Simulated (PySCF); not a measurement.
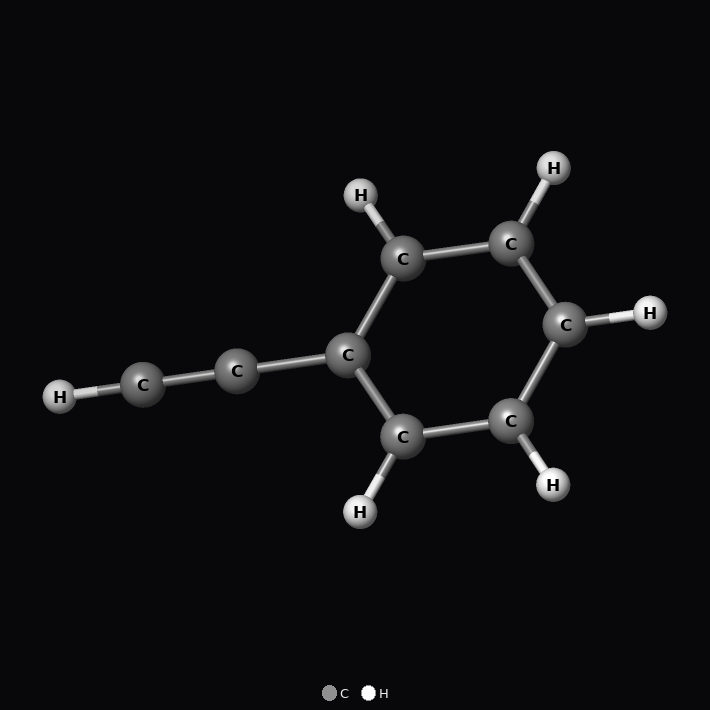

The computed structure is the end point of a PBE0-D3(BJ)/def2-SVP optimisation. No frequency run is at hand to confirm it as a minimum. Level of theory: LC-wPBE/def2-SVPD, gas phase (PySCF 2.14.0). Excitations: vertical, linear response.

Computed properties:

The species is C₈H₆ (`C#Cc1ccccc1`).
- dipole moment: 0.67 D
- HOMO energy (Kohn–Sham orbital): −9.34 eV
- LUMO energy (Kohn–Sham orbital): 0.93 eV
- HOMO–LUMO gap: 10.26 eV
- mean static polarisability: 90.7 bohr³
- lowest vertical singlet excitation: 5.29 eV
- its oscillator strength: 0.001
- brightest of the 10 lowest singlets: 7.37 eV
- its oscillator strength: 0.64

Run time: the TDDFT LC-wPBE/def2-SVPD run behind this (14 atoms in its input) needed 2.4 min on one thread (processor not recorded).
